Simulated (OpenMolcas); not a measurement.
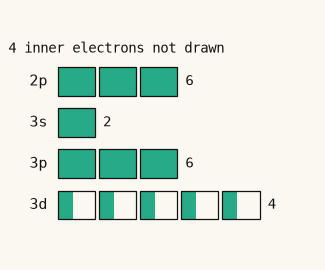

The outer shells of the leading configuration of the lowest level: a box for each of the 2l + 1 orbitals, shaded by the share of the shell that is filled, with the electron count at the right.

Multiconfigurational calculation: Mn³⁺ complex (part 1 of 2)

System: Mn³⁺ with 6 ligands (F; octahedron, 2.033 Å), embedded in Cs2NaYF6 by model potentials and point charges, whose field is part of the energies.
Method: state-averaged CASSCF, active space 4 electrons in the shell 3d, basis ANO-RCC-VTZP on the metal and ANO-RCC-VDZP on the ligands, DKH2 scalar Hamiltonian, spin-orbit coupling by RASSI with atomic mean-field integrals (OpenMolcas).

**Input file**
```
&GATEWAY
Basis set
Mn.ANO-RCC-VTZP.
Mn1 0.0 0.0 0.0 Angstrom
End of basis
Basis set
F.ANO-RCC-VDZP.
L1 2.033000 0.000000 0.000000 Angstrom
L2 0.000000 2.033000 0.000000 Angstrom
L3 0.000000 0.000000 2.033000 Angstrom
End of basis
Basis set
Na.EMB-AIMP.Ruiperez.7s4p.1s1p.ECP.Cs2NaYF6.
PseudoCharge
* 3 symmetry-unique lattice sites within 7.6 angstrom
End of basis
Basis set
Cs.EMB-AIMP.Ruiperez.0s.0s.ECP.Cs2NaYF6.
PseudoCharge
* 16 symmetry-unique lattice sites within 7.6 angstrom
End of basis
Basis set
F.EMB-AIMP.Ruiperez.0s.0s.ECP.Cs2NaYF6.
PseudoCharge
* 27 symmetry-unique lattice sites within 7.6 angstrom
End of basis
Basis set
Y.EMB-AIMP.Ruiperez.0s.0s.ECP.Cs2NaYF6.
PseudoCharge
* 6 symmetry-unique lattice sites within 7.6 angstrom
End of basis
Symmetry
XYZ
AngMom=0.0 0.0 0.0
AMFI
RICD
XField
1537 Angstrom 0
* Evjen-weighted lattice charges
&SEWARD
&RASSCF
FileOrb=start.orb
Symmetry=1
Spin=5
nActEl=4 0 0
Inactive=18 21
Ras2=5 0
CIRoot=5 5 1
SDav=5
CIMx=300
Iter=150 100
PrWF=0.3
OrbListing=Nothing
MaxOrb=1
LevShft=1.0
>>> COPY $Project.JobIph JOB001
&RASSCF
FileOrb=start.orb
Symmetry=1
Spin=3
nActEl=4 0 0
Inactive=18 21
Ras2=5 0
CIRoot=45 45 1
SDav=45
CIMx=300
Iter=150 100
PrWF=0.3
OrbListing=Nothing
MaxOrb=0
LevShft=1.0
>>> COPY $Project.JobIph JOB002
&RASSCF
FileOrb=start.orb
Symmetry=1
Spin=1
nActEl=4 0 0
Inactive=18 21
Ras2=5 0
CIRoot=50 50 1
SDav=50
CIMx=300
Iter=150 100
PrWF=0.3
OrbListing=Nothing
MaxOrb=0
LevShft=1.0
>>> COPY $Project.JobIph JOB003
&RASSI
NrOfJobIphs=3 5 45 50
1 2 3 4 5
1 2 3 4 5 6 7 8 9 10 11 12 13 14 15 16 17 18 19 20 21 22 23 24 25 26 27
28 29 30 31 32 33 34 35 36 37 38 39 40 41 42 43 44 45
1 2 3 4 5 6 7 8 9 10 11 12 13 14 15 16 17 18 19 20 21 22 23 24 25 26 27
28 29 30 31 32 33 34 35 36 37 38 39 40 41 42 43 44 45 46 47 48 49 50
IphNames
JOB001
JOB002
JOB003
EJob
SpinOrbit
DIPRint=1.0
SOCoupling=1000.0
Subsets=2
Property=9
'ANGMOM' 1 'ANGMOM' 2 'ANGMOM' 3 'MLTPL  1' 1 'MLTPL  1' 2 'MLTPL  1' 3
'AMFI' 1 'AMFI' 2 'AMFI' 3
SOProperty=3
'ANGMOM' 1 'ANGMOM' 2 'ANGMOM' 3
```

The file start.orb holds starting orbitals from an earlier step. A driver script formed the levels outside the program, from RASSI's spin-orbit matrix and the active-space energies, averaged over the components of each term or state.

Hardware: 1 thread of Arm Neoverse V2, 24 GiB of memory available, shared host.

Launched with:
```bash
OMP_NUM_THREADS=1 MOLCAS_MEM=2457 MOLCAS_PROJECT=a pymolcas a.inp > a.log  # once for each step of the input, in one work folder
```

**The program's output (extracts)**
```
--- SEWARD ---
Basis set label: MN.ANO-RCC...6S5P3D2F1G.

      Electronic valence basis set:
      ------------------
      Associated Effective Charge  25.000000 au
      Associated Actual Charge     25.000000 au
      Nuclear Model: Point charge

      Shell  nPrim  nBasis  Cartesian Spherical Contaminant
         s      21       6        X
         p      15       5        X
         d      10       3                 X
         f       6       2                 X
         g       4       1                 X
                  Relativistic Douglas-Kroll-Hess integrals:
                    - DKH order of Hamiltonian: 2
                    - DKH order of Properties : 0
                  Atomic mean-field integrals
--- RASSCF ---
Wave function specifications:
      -----------------------------

      Number of closed shell electrons          78
      Number of electrons in active shells       4
      Max number of holes in RAS1 space          0
      Max nr of electrons in RAS3 space          0
      Number of inactive orbitals               39
      Number of active orbitals                  5
      Number of secondary orbitals             123
      Spin quantum number                      2.0
      State symmetry                             1
Orbital specifications:
      -----------------------

      Symmetry species                           1   2
                                                ag  au
      Frozen orbitals                            0   0
      Inactive orbitals                         18  21
      Active orbitals                            5   0
      RAS1 orbitals                              0   0
      RAS2 orbitals                              5   0
      RAS3 orbitals                              0   0
      Secondary orbitals                        61  62
      Deleted orbitals                           0   0
      Number of basis functions                 84  83
      Number of CSFs                             5
      Number of root(s) required                 5
      Iter CI   SX   CI       RASSCF       Energy    max ROT     max BLB   max BLB  Level Ln srch  Step   QN
          iter iter root      energy       change     param      element    value   shift minimum  type update
 Nr of preliminary CI iterations:   1
      Total energies have been shifted. Add                -1000.00 au
        1   1   13    0  -754.86061430    0.00E+00  -8.61E-02   14  55 2 -3.04E-01*  1.20   0.00    SX    NO
        2   1   13    0  -755.67069897   -8.10E-01* -6.10E-02    9  22 2  1.11E-01*  0.82   0.00    SX    NO
        3   1   13    0  -755.77694757   -1.06E-01* -2.99E-02   21  24 2  4.10E-02*  0.68   0.00    SX    NO
        4   1   12    0  -755.79327361   -1.63E-02* -1.45E-02   21  24 2  2.17E-02*  0.65   0.00    SX    NO
        5   1   12    0  -755.79673065   -3.46E-03* -1.25E-02   21  24 2  1.13E-02*  0.64   1.92    LS   YES
        6   1   11    0  -755.79776501   -1.03E-03* -2.44E-03   10  23 2  3.44E-03*  0.63   1.06    QN   YES
        7   1   10    0  -755.79795014   -1.85E-04*  1.14E-03    6  34 2 -2.82E-03*  0.63   1.48    QN   YES
        8   1    9    0  -755.79800033   -5.02E-05* -4.88E-04    3  45 1 -9.57E-04*  0.63   1.08    QN   YES
        9   1    9    0  -755.79800442   -4.08E-06* -2.54E-04    9  32 2 -2.40E-04*  0.63   1.40    QN   YES
       10   1    7    0  -755.79800528   -8.60E-07*  2.36E-05    6  30 1 -7.25E-05   0.63   1.09    QN   YES
       11   1    7    0  -755.79800531   -3.42E-08* -8.99E-06    4  42 2  2.58E-05   0.63   2.50    QN   YES
       12   1    5    0  -755.79800531    7.36E-10  -1.81E-06    3  45 1  5.47E-06   0.63   0.26    QN   YES
      Convergence after 12 iterations
       13   1    5    0  -755.79800531   -2.11E-10  -1.81E-06    3  45 1  2.44E-06   0.63   0.26    QN   YES
      Natural orbitals and occupation numbers for root  1
      sym 1:   1.000000   1.000000   1.000000   1.000000   0.000000
      Natural orbitals and occupation numbers for root  2
      sym 1:   1.000000   1.000000  -0.000000   1.000000   1.000000
      Natural orbitals and occupation numbers for root  3
      sym 1:   1.000000   0.000000   1.000000   1.000000   1.000000
::    RASSCF root number  1 Total energy:  -1755.82558406
::    RASSCF root number  2 Total energy:  -1755.82558406
::    RASSCF root number  3 Total energy:  -1755.77961947
::    RASSCF root number  4 Total energy:  -1755.77961947
::    RASSCF root number  5 Total energy:  -1755.77961947
--- RASSCF ---
Wave function specifications:
      -----------------------------

      Number of closed shell electrons          78
      Number of electrons in active shells       4
      Max number of holes in RAS1 space          0
      Max nr of electrons in RAS3 space          0
      Number of inactive orbitals               39
      Number of active orbitals                  5
      Number of secondary orbitals             123
      Spin quantum number                      1.0
      State symmetry                             1
Orbital specifications:
      -----------------------

      Symmetry species                           1   2
                                                ag  au
      Frozen orbitals                            0   0
      Inactive orbitals                         18  21
      Active orbitals                            5   0
      RAS1 orbitals                              0   0
      RAS2 orbitals                              5   0
      RAS3 orbitals                              0   0
      Secondary orbitals                        61  62
      Deleted orbitals                           0   0
      Number of basis functions                 84  83
      Number of CSFs                            45
      Number of root(s) required                45
      Iter CI   SX   CI       RASSCF       Energy    max ROT     max BLB   max BLB  Level Ln srch  Step   QN
          iter iter root      energy       change     param      element    value   shift minimum  type update
 Nr of preliminary CI iterations:   1
      Total energies have been shifted. Add                -1000.00 au
        1   1   11    0  -755.64399574    0.00E+00  -1.21E-02   19  25 1 -1.82E-02*  0.64   0.00    SX    NO
        2   1   10    0  -755.64574373   -1.75E-03*  6.12E-03    7  34 2 -9.96E-03*  0.65   0.00    SX    NO
        3   1   10    0  -755.64611297   -3.69E-04* -2.67E-03   12  23 1 -3.45E-03*  0.65   0.00    SX    NO
        4   1    9    0  -755.64620704   -9.41E-05* -1.77E-03   12  23 1 -2.28E-03*  0.65   0.00    SX    NO
        5   1    9    0  -755.64623294   -2.59E-05* -1.73E-03   12  23 1 -1.10E-03*  0.65   1.99    LS   YES
        6   1    9    0  -755.64624143   -8.49E-06*  3.90E-04    7  34 2  1.65E-03*  0.65   1.01    QN   YES
        7   1    8    0  -755.64624347   -2.04E-06* -1.21E-04    7  34 2 -2.99E-04*  0.65   0.82    QN   YES
        8   1    7    0  -755.64624369   -2.18E-07*  4.92E-05   10  24 1 -1.06E-04*  0.65   1.38    QN   YES
        9   1    6    0  -755.64624372   -3.16E-08* -2.36E-05   10  24 1 -4.24E-05   0.65   1.39    QN   YES
       10   1    5    0  -755.64624372    2.90E-09  -3.23E-06   10  24 1 -8.37E-06   0.65   0.17    QN   YES
      Convergence after 10 iterations
       11   1    5    0  -755.64624372   -2.33E-10  -3.23E-06   10  24 1 -3.12E-06   0.65   0.17    QN   YES
      Natural orbitals and occupation numbers for root  1
      sym 1:   1.872728   1.000025   0.096340   0.999921   0.030986
      Natural orbitals and occupation numbers for root  2
      sym 1:   1.008803   1.883581   0.031046   0.989042   0.087528
      Natural orbitals and occupation numbers for root  3
      sym 1:   1.008734   0.989103   0.031078   1.883638   0.087447
::    RASSCF root number  1 Total energy:  -1755.75469696
::    RASSCF root number  2 Total energy:  -1755.75469696
::    RASSCF root number  3 Total energy:  -1755.75469696
::    RASSCF root number  4 Total energy:  -1755.72246811
::    RASSCF root number  5 Total energy:  -1755.72246811
::    RASSCF root number  6 Total energy:  -1755.71568475
::    RASSCF root number  7 Total energy:  -1755.71568475
::    RASSCF root number  8 Total energy:  -1755.71568475
::    RASSCF root number  9 Total energy:  -1755.71223807
::    RASSCF root number 10 Total energy:  -1755.71223807
::    RASSCF root number 11 Total energy:  -1755.71223807
::    RASSCF root number 12 Total energy:  -1755.70308322
::    RASSCF root number 13 Total energy:  -1755.69961711
::    RASSCF root number 14 Total energy:  -1755.68424389
::    RASSCF root number 15 Total energy:  -1755.68424389
::    RASSCF root number 16 Total energy:  -1755.67826138
::    RASSCF root number 17 Total energy:  -1755.67826138
::    RASSCF root number 18 Total energy:  -1755.67826138
::    RASSCF root number 19 Total energy:  -1755.67306730
::    RASSCF root number 20 Total energy:  -1755.67306730
::    RASSCF root number 21 Total energy:  -1755.67306730
::    RASSCF root number 22 Total energy:  -1755.66906972
::    RASSCF root number 23 Total energy:  -1755.66906972
::    RASSCF root number 24 Total energy:  -1755.66906972
::    RASSCF root number 25 Total energy:  -1755.64512574
::    RASSCF root number 26 Total energy:  -1755.64512574
::    RASSCF root number 27 Total energy:  -1755.64512574
::    RASSCF root number 28 Total energy:  -1755.63822100
::    RASSCF root number 29 Total energy:  -1755.63822100
::    RASSCF root number 30 Total energy:  -1755.63606581
--- RASSCF ---
Wave function specifications:
      -----------------------------

      Number of closed shell electrons          78
      Number of electrons in active shells       4
      Max number of holes in RAS1 space          0
      Max nr of electrons in RAS3 space          0
      Number of inactive orbitals               39
      Number of active orbitals                  5
      Number of secondary orbitals             123
      Spin quantum number                      0.0
      State symmetry                             1
Orbital specifications:
      -----------------------

      Symmetry species                           1   2
                                                ag  au
      Frozen orbitals                            0   0
      Inactive orbitals                         18  21
      Active orbitals                            5   0
      RAS1 orbitals                              0   0
      RAS2 orbitals                              5   0
      RAS3 orbitals                              0   0
      Secondary orbitals                        61  62
      Deleted orbitals                           0   0
      Number of basis functions                 84  83
      Number of CSFs                            50
      Number of root(s) required                50
      Iter CI   SX   CI       RASSCF       Energy    max ROT     max BLB   max BLB  Level Ln srch  Step   QN
          iter iter root      energy       change     param      element    value   shift minimum  type update
 Nr of preliminary CI iterations:   1
      Total energies have been shifted. Add                -1000.00 au
        1   1   10    0  -755.57152496    0.00E+00  -5.74E-03   19  25 1 -8.61E-03*  0.64   0.00    SX    NO
        2   1   10    0  -755.57198769   -4.63E-04* -3.31E-03    7  32 2 -4.67E-03*  0.65   0.00    SX    NO
        3   1    9    0  -755.57209450   -1.07E-04*  1.47E-03   12  23 1  1.89E-03*  0.65   0.00    SX    NO
        4   1    9    0  -755.57212341   -2.89E-05* -9.91E-04   12  23 1  1.28E-03*  0.65   0.00    SX    NO
        5   1    8    0  -755.57213180   -8.39E-06* -1.04E-03   12  23 1  6.24E-04*  0.65   2.05    LS   YES
        6   1    8    0  -755.57213478   -2.98E-06*  2.11E-04    7  32 2  9.30E-04*  0.64   1.00    QN   YES
        7   1    8    0  -755.57213541   -6.37E-07*  6.90E-05    7  32 2 -1.91E-04*  0.65   0.80    QN   YES
        8   1    6    0  -755.57213549   -7.23E-08*  2.95E-05   10  24 1 -6.69E-05   0.65   2.50    QN   YES
        9   1    5    0  -755.57213549   -8.08E-09  -4.42E-05   10  24 1 -2.92E-05   0.65   2.50    LS   YES
      Convergence after  9 iterations
       10   1    5    0  -755.57213548    1.19E-08* -4.42E-05   19  25 1 -3.78E-05   0.65   2.50    LS   YES
      Natural orbitals and occupation numbers for root  1
      sym 1:   0.992963   1.807136   0.999897   0.081880   0.118124
      Natural orbitals and occupation numbers for root  2
      sym 1:   1.806352   0.998316   0.118404   0.994552   0.082375
      Natural orbitals and occupation numbers for root  3
      sym 1:   0.118066   0.991380   1.001487   1.807276   0.081790
::    RASSCF root number  1 Total energy:  -1755.70212916
::    RASSCF root number  2 Total energy:  -1755.70212916
::    RASSCF root number  3 Total energy:  -1755.70212916
::    RASSCF root number  4 Total energy:  -1755.69773172
::    RASSCF root number  5 Total energy:  -1755.69773172
::    RASSCF root number  6 Total energy:  -1755.67558284
::    RASSCF root number  7 Total energy:  -1755.67040971
::    RASSCF root number  8 Total energy:  -1755.66909985
::    RASSCF root number  9 Total energy:  -1755.66909985
::    RASSCF root number 10 Total energy:  -1755.66909985
::    RASSCF root number 11 Total energy:  -1755.66104483
::    RASSCF root number 12 Total energy:  -1755.66104483
::    RASSCF root number 13 Total energy:  -1755.66104483
::    RASSCF root number 14 Total energy:  -1755.64024602
::    RASSCF root number 15 Total energy:  -1755.64024602
::    RASSCF root number 16 Total energy:  -1755.62931570
::    RASSCF root number 17 Total energy:  -1755.62931570
::    RASSCF root number 18 Total energy:  -1755.62931570
::    RASSCF root number 19 Total energy:  -1755.61920917
::    RASSCF root number 20 Total energy:  -1755.61920917
::    RASSCF root number 21 Total energy:  -1755.61565999
::    RASSCF root number 22 Total energy:  -1755.59659309
::    RASSCF root number 23 Total energy:  -1755.59659309
::    RASSCF root number 24 Total energy:  -1755.59659309
::    RASSCF root number 25 Total energy:  -1755.58930766
::    RASSCF root number 26 Total energy:  -1755.58930766
::    RASSCF root number 27 Total energy:  -1755.58930766
::    RASSCF root number 28 Total energy:  -1755.57292223
::    RASSCF root number 29 Total energy:  -1755.57292223
::    RASSCF root number 30 Total energy:  -1755.57292223
```

(Continued in part 2.) Outcome of the run: converged.

Timing: the OpenMolcas run behind this (15 atoms in its input) took 46 s on one thread of Arm Neoverse V2. The machine was shared with other jobs, which can slow a run.
